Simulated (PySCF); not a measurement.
## NMR shielding calculation, with input and output: C4H3OS (charge −1)

C4H3OS, charge −1, computed with GIAO PBE0/pcSseg-1 NMR shielding, non-relativistic, gas phase (PySCF 2.14.0).

The run did not end well. The geometry comes from this level: GFN2-xTB.

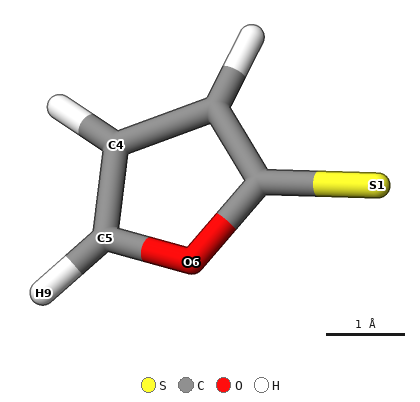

The structure (stick view, seen at a tilt; atoms are numbered from 1 in the order of the input). Bond lengths as drawn: C–C 1.36 to 1.41 Å, C–H 1.07 to 1.08 Å, C–O 1.36 to 1.37 Å and C–S 1.69 Å.

Input:
```
{"job": {"kind": "nmr", "xc": "PBE0", "basis": "pcSseg-1", "pop": false, "scf": {"max_cycle": 2}}, "charge": -1, "multiplicity": 1}
S      2.804476    -0.592251     0.014308
C      1.144366    -0.298447     0.002892
C      0.439004     0.891343     0.014781
C     -0.928775     0.550995    -0.002854
C     -0.992399    -0.806881    -0.024141
O      0.259118    -1.341752    -0.021629
H      0.870248     1.873230     0.033593
H     -1.766968     1.227070     0.000520
H     -1.815507    -1.497312    -0.042650
```

The first line tells a small driver script what to run in PySCF; the rest is the geometry in Å.

Machine: 1 CPU thread, shared host.

Launch command:
```bash
OMP_NUM_THREADS=1 python <driver script> task.json out
```

Log:
```
final grid: 83904 points
cycle   1  E = -627.1381581634  dE =  1.132e+00  |g| = 5.454e-01  |ddm| = 3.076e+00
cycle   2  E = -627.1388601474  dE = -7.020e-04  |g| = 6.197e-01  |ddm| = 1.413e+00
SCF not converged, last energy = -627.1388601474
```

Outcome:

| quantity | value |
| --- | --- |
| outcome | not converged |
| total energy | −627.138860 hartree |
| HOMO | 2.15 eV |
| LUMO | 5.39 eV |
| wall time | 4.4 s |
| peak memory | 0.68 GiB |

Some settings of this run were drawn to be unusual or wrong. The run did not converge. At least one of its steps failed, so the values that rest on that step are not results.
